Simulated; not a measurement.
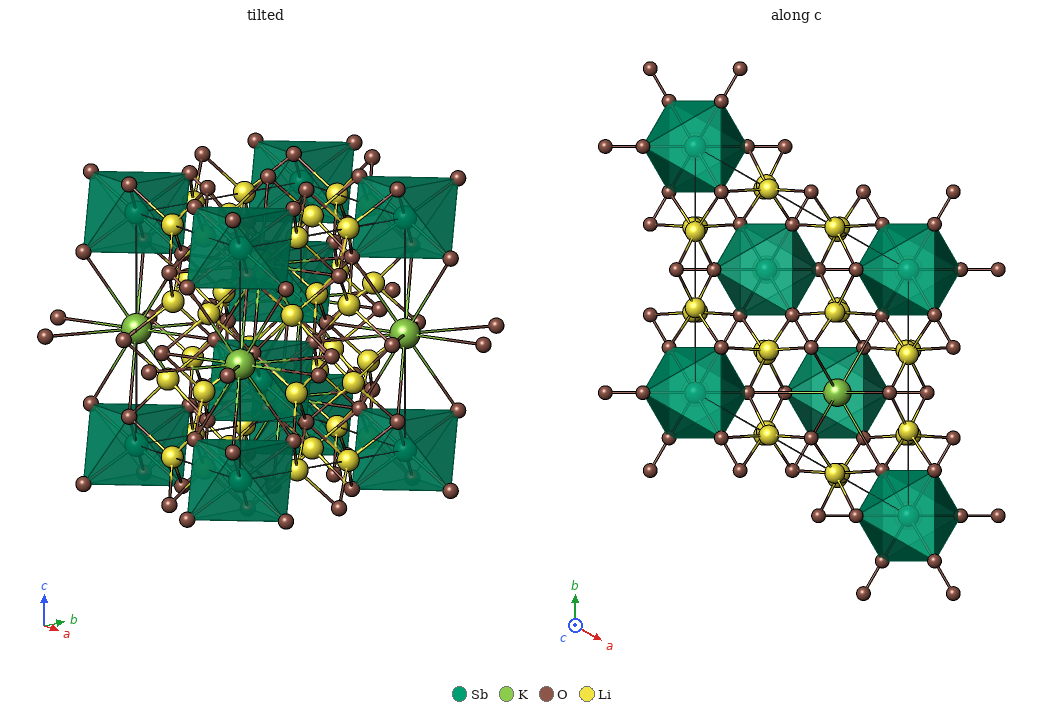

We look at a polyhedral model of the crystal slightly off an axis and along the c axis. Thin lines show the conventional unit cell, with boundary atoms drawn in all their periodic places. Some neighbours outside the box are added. Cell: a = 8.38 Å, b = 8.38 Å, c = 7.26 Å, α = 90.00°, β = 90.00°, γ = 120.00°.

Origin: a generated cell, made by putting these elements into a known structure type (the compound may or may not exist in this form); unrelaxed. An electronic-structure calculation with the program was run on it.

Notes on the structure:

Answer. This is KLi$_{6}$SbO$_{6}$. Its lattice is rhombohedral (trigonal R), its space group R-3m (No. 166). With Z = 3, the cell contains 3 K, 18 Li, 3 Sb, 18 O. The polyhedra are SbO6 octahedra; they share no atoms with one another. Around each Sb lie six O in an octahedral arrangement at about 2.1 Å. O is linked to four Li, two K and one Sb (about 2.0 Å to Li, 3.1 Å to K, 2.1 Å to Sb). The coordination shell of Li holds four O at about 1.9 Å. With all bonds counted the structure is a three-dimensional framework. Leaving out the bonds to K and Li, what remains is separate SbO6 groups.

Computational set-up: DFT, PAW plane waves, r2SCAN, a 500 eV plane-wave basis, k-points about 0.24 Å⁻¹ apart, Fermi-Dirac smearing of 0.013 eV, no spin polarisation.

Does it come out as a metal, or with a gap?

Answer. An insulator at this level, with a gap of 3.05 eV on the k-mesh.

What net charge does each kind of atom have (Bader)?

Answer. K +0.82 e; Li +0.88 e; Sb +2.77 e; O -1.48 e.

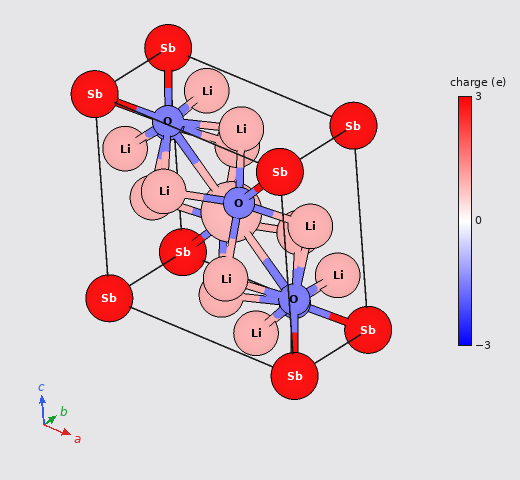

The atoms coloured by those charges. The run's cell of 14 atoms is drawn, so axes and origin can differ from the first picture.

Are forces and stress small enough to call this relaxed?

Answer. No. The largest force is 1.33 eV/Å, on O. The pressure is -7.1 GPa, so the cell would contract.

The run behind this (14 atoms in its input) took 2.6 min (wall time) on one thread (processor not recorded). The program was a development build.
